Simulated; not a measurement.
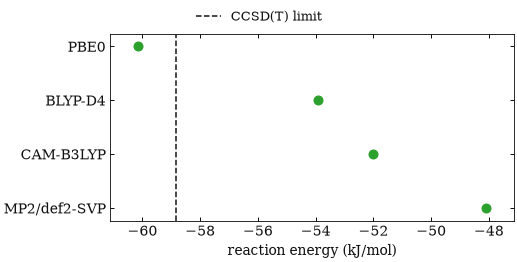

Electronic reaction energy of GeSiH₆O ([OH][GeH2][SiH3]) + HCl (Cl) → GeSiH₅Cl ([SiH3][GeH2][Cl]) + H₂O (O) (SMILES in brackets) at several levels (functionals in def2-TZVPP unless a basis is named), isolated molecules at PBE0-D4 triple-zeta geometries, minima by their frequencies, no zero-point or thermal terms. The line is frozen-core CCSD(T) at the basis limit (MP2 extrapolated from triple and quadruple zeta, plus CCSD(T) less MP2 in a smaller set). No dispersion term is added to PBE0 and CAM-B3LYP. The distance of MP2/def2-SVP to the limit includes basis error. The limit lies 5.8 kJ/mol from CCSD(T)/def2-TZVPP, so the line itself is uncertain by a part of that.

Question: What do zero-point energy and temperature add?

Answer: Zero-point change 6.8 kJ/mol; at 298.15 K and 1 bar the CCSD(T) limit plus thermal terms gives an enthalpy of reaction of −51.8 and a free energy of −52.8 kJ/mol (harmonic PBE0-D4 modes, ideal gas).

Question: Give the values.

Answer:
| level | kJ/mol | less CCSD(T) limit |
| --- | --- | --- |
| PBE0 | −60.2 | −1.3 |
| BLYP-D4 | −53.9 | 4.9 |
| CAM-B3LYP | −52.0 | 6.8 |
| MP2/def2-SVP | −48.1 | 10.7 |
| CCSD(T) limit | −58.8 | 0.0 |

Note: no scalar relativity up to krypton; outer-core shells are correlated without core-valence functions, which makes the correlated values less sure.
